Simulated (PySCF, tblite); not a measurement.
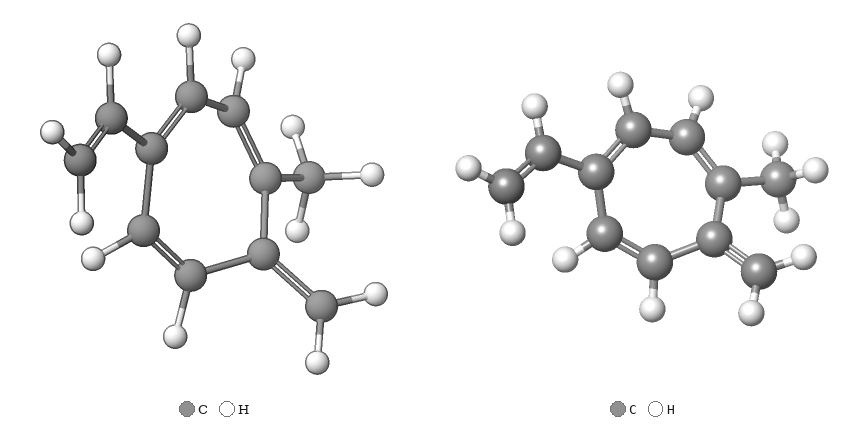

Two views of one molecule.

Computed geometry: GFN2-xTB optimisation. A GFN2-xTB frequency run at this geometry shows a minimum.

**What is the molecular formula?**

C₁₁H₁₂, 23 atoms: 11 carbon and 12 hydrogen.

**Describe its rings.**

Independent rings (smallest set): 1 of 7 members.

**What is its SMILES?**

C=CC1=CC=C(C)C(=C)C=C1

**Give the symmetry (Schoenflies symbol).**

C1.

**Count the bonded pairs by element.**

12 C–H, 11 C–C.

More results for the same structure follow; atom numbers are the same in all pictures, views and colours differ.

**Electronic properties**

A GFN2-xTB frequency run at this geometry shows a minimum. Level of theory: PBE0/pcSseg-1, gas phase (PySCF 2.14.0).

Predict the main results.

- dipole moment: 0.64 D
- HOMO energy (Kohn–Sham orbital): −5.65 eV
- LUMO energy (Kohn–Sham orbital): −1.65 eV
- HOMO–LUMO gap: 4.00 eV

**NMR shielding**

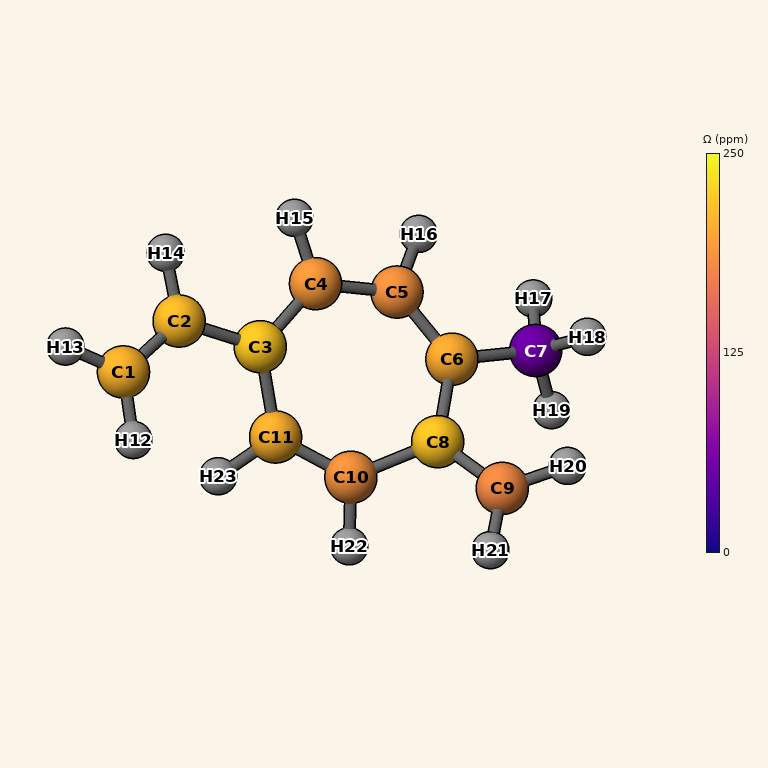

The C atoms are coloured by the span of their shielding tensor. A GFN2-xTB frequency run at this geometry shows a minimum. Properties computed with GIAO PBE0/pcSseg-1 NMR shielding, non-relativistic, gas phase (PySCF 2.14.0). Principal shieldings σ11 ≤ σ22 ≤ σ33, span Ω = σ33 − σ11, skew κ = 3(σiso − σ22)/Ω.

Give the shielding tensors of the C atoms.

```json
{"atom": "C1", "σ11": "−38.3", "σ22": "72.5", "σ33": "170.8", "σiso": "68.3", "Ω": "209.1", "κ": "−0.06"}
{"atom": "C2", "σ11": "−74.1", "σ22": "50.0", "σ33": "140.3", "σiso": "38.7", "Ω": "214.4", "κ": "−0.16"}
{"atom": "C3", "σ11": "−60.9", "σ22": "23.0", "σ33": "160.0", "σiso": "40.7", "Ω": "220.9", "κ": "0.24"}
{"atom": "C4", "σ11": "−51.0", "σ22": "52.7", "σ33": "140.5", "σiso": "47.4", "Ω": "191.5", "κ": "−0.08"}
{"atom": "C5", "σ11": "−45.0", "σ22": "66.2", "σ33": "142.3", "σiso": "54.5", "Ω": "187.3", "κ": "−0.19"}
{"atom": "C6", "σ11": "−49.4", "σ22": "6.6", "σ33": "154.3", "σiso": "37.1", "Ω": "203.7", "κ": "0.45"}
{"atom": "C7", "σ11": "132.6", "σ22": "155.3", "σ33": "186.2", "σiso": "158.1", "Ω": "53.6", "κ": "0.15"}
{"atom": "C8", "σ11": "−74.7", "σ22": "26.1", "σ33": "145.5", "σiso": "32.3", "Ω": "220.3", "κ": "0.08"}
{"atom": "C9", "σ11": "−23.0", "σ22": "71.4", "σ33": "158.0", "σiso": "68.8", "Ω": "181.1", "κ": "−0.04"}
{"atom": "C10", "σ11": "−39.7", "σ22": "32.4", "σ33": "147.7", "σiso": "46.8", "Ω": "187.5", "κ": "0.23"}
{"atom": "C11", "σ11": "−50.2", "σ22": "60.0", "σ33": "157.8", "σiso": "55.9", "Ω": "208.0", "κ": "−0.06"}
```

Shieldings and span in ppm.

**Ring current**

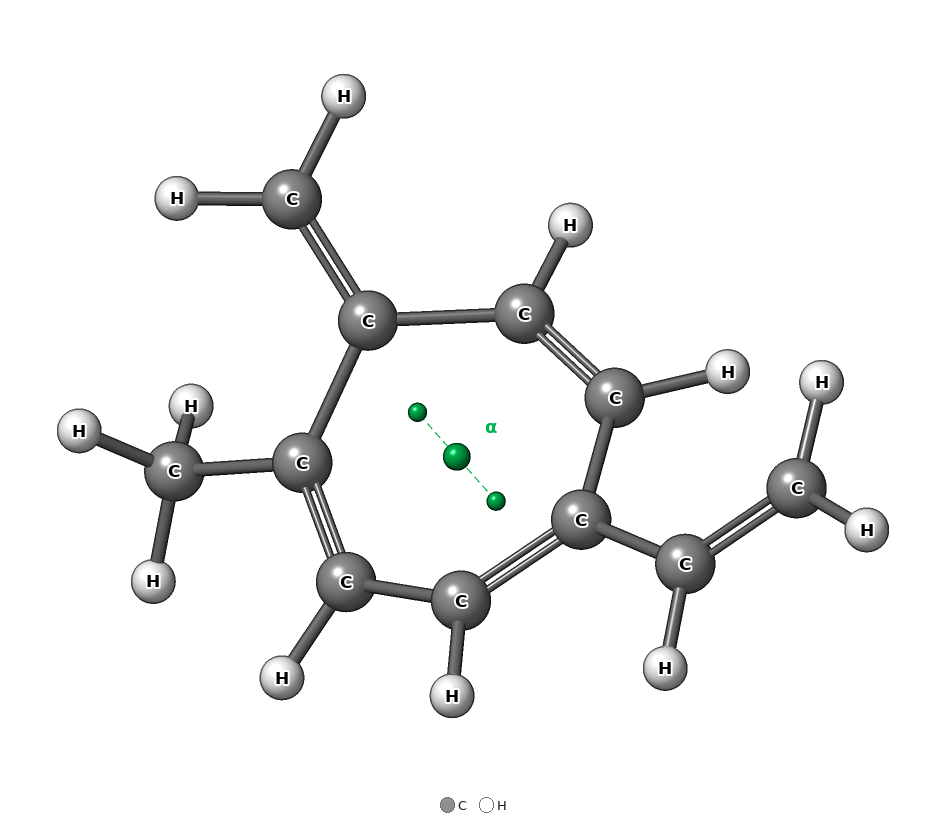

The small points mark where nucleus-independent chemical shifts (NICS) were computed: at the centre of each lettered ring and 1 Å above and below it. A GFN2-xTB frequency run at this geometry shows a minimum. Method: GIAO PBE0/pcSseg-1 NMR shielding, non-relativistic, gas phase (PySCF 2.14.0).

Give NICS(0), NICS(1) and the out-of-plane component NICS(1)zz for each ring (means of the two sides).

| ring | members | NICS(0) | NICS(1) | NICS(1)zz |
| --- | --- | --- | --- | --- |
| α | C7 | 2.5 | −1.5 | 2.2 |

Values in ppm.

**What do the values say about the ring currents?**

Ring α: weak, as in a non-aromatic ring. NICS is one index among several.

**Charges**

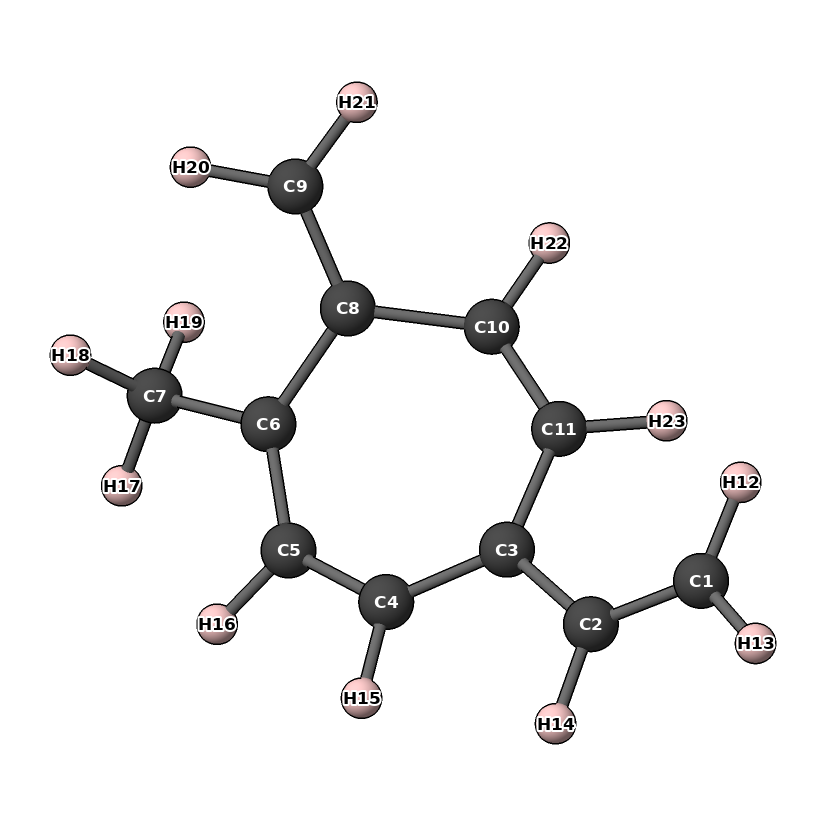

The questions are on IAO charges. A GFN2-xTB frequency run at this geometry shows a minimum. Level of theory: PBE0/pcSseg-1, gas phase (PySCF 2.14.0).

List the IAO charges.

| atom | value (e) |
| --- | --- |
| C1 | −0.32 |
| C2 | −0.13 |
| C3 | 0.00 |
| C4 | −0.14 |
| C5 | −0.17 |
| C6 | 0.04 |
| C7 | −0.42 |
| C8 | 0.00 |
| C9 | −0.35 |
| C10 | −0.13 |
| C11 | −0.15 |
| H12 | 0.15 |
| H13 | 0.16 |
| H14 | 0.14 |
| H15 | 0.15 |
| H16 | 0.15 |
| H17 | 0.15 |
| H18 | 0.15 |
| H19 | 0.16 |
| H20 | 0.15 |
| H21 | 0.15 |
| H22 | 0.15 |
| H23 | 0.15 |

Time and hardware: one of the runs behind this, the PBE0/pcSseg-1 NMR shielding run (23 atoms in its input), took 1.7 min on one thread (processor not recorded).
